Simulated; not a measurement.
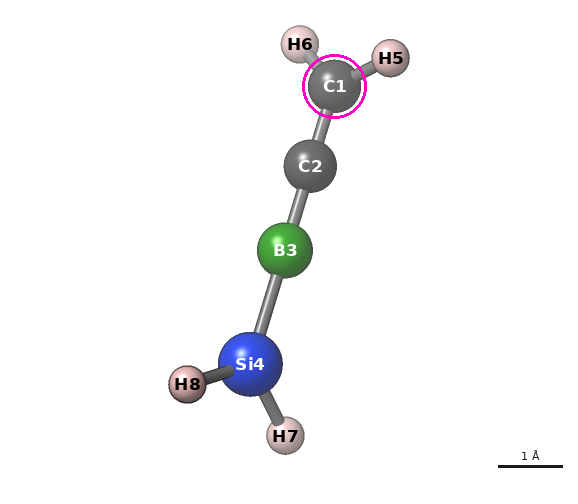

Orthographic view. Atoms fade into the background with distance from the viewer. State: charge +1, singlet. Computed geometry: PBE-D4/def2-SVP optimisation. No frequency run is at hand to confirm it as a minimum.

Q: Name the neighbours of the circled atom.

A: The circled atom is C1; it is bonded to C2, H5, H6.

Q: Which atom is nearest the viewer?

A: H8, 1.5 Å in front of the mean position.

Q: Which atom is farthest from the viewer?

A: H6, 1.1 Å behind the mean position.

Q: What is the shortest path along bonds from the circled atom to Si4?

A: C1–C2–B3–Si4, 3 bonds; through space the two are 4.61 Å apart.

Timing: the run behind this (8 atoms in its input) took 27 s of wall time on 2 threads of Intel Xeon Platinum 8488C. The host was shared, and the program was a development build.
